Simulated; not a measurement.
# Electrostatic potential of B/Ir(111)

A slab of B/Ir(111) between vacuum on both sides (PBE, 6 × 6 k-points in the plane). The curve is the electrostatic potential energy of an electron, averaged over planes parallel to the surface; zero is the Fermi level.

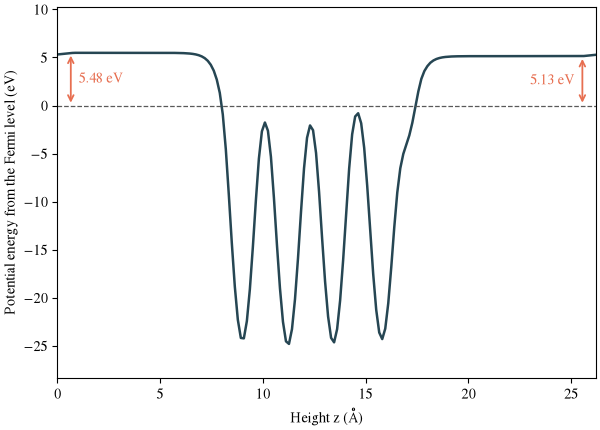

Away from the slab the potential is flat, and its height above the Fermi level is the work function: 5.13 eV on the upper face and 5.48 eV on the lower one. The difference of 0.35 eV is the step that the slab's dipole makes between its two sides. The kink at the cell's edge is the counter-step of the dipole correction. There is one B atom to 12.8 Å² of surface. B sits on the upper face alone, in fcc hollows; whether it would rather sit elsewhere isn't told here. The lower face is bare. Near the atoms the curve depends on how their cores are smoothed; only its flat parts count here. With so few layers the work function can still change by about a tenth of an eV as the slab grows.

Unless a measurement is named, the values are calculated.

Run time: 5 min on 4 threads of Arm Neoverse V1, shared host (relaxation of atoms and DOS, PBE, BIr8, 18 atoms, k-mesh 6×6×1, cutoff 420 eV).
